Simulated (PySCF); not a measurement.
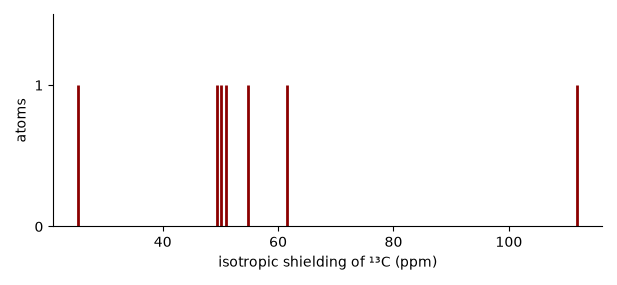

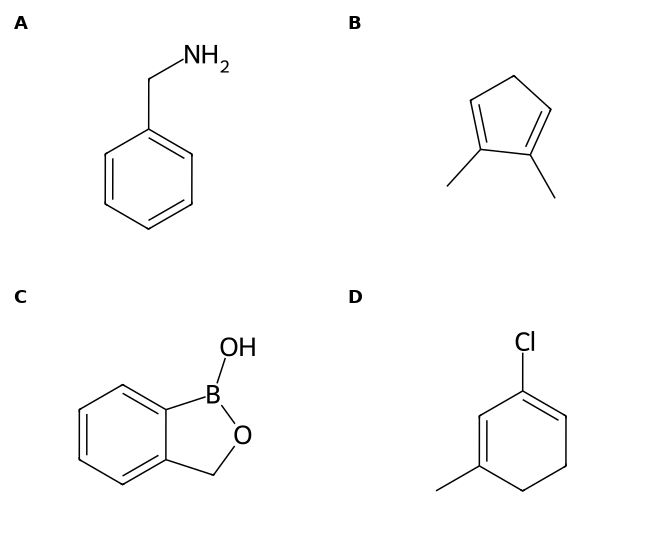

The sticks are computed shieldings of one of the molecules, for one fixed geometry (GFN2-xTB) with near-equal lines merged to their mean. Low shielding means a high chemical shift. Method: GIAO PBE0/pcSseg-1 NMR shielding, non-relativistic, gas phase (PySCF 2.14.0).

Question: Which molecule gives this pattern?

Answer: C, `OB1OCc2ccccc21`. Its 7 C atoms give lines at 25.3, 49.5, 50.0, 51.0, 54.9, 61.5, 111.8 ppm.

The geometry is semi-empirical. Around B such bond lengths and angles can be off by a tenth of an ångström or more and by several degrees, and values that hang on the shape move with them.

Time and hardware: 4 timed runs behind this (PBE0/pcSseg-1 NMR shielding; inputs of 17 atoms) took 24 to 36 s of wall time each, on one thread (processor not recorded).
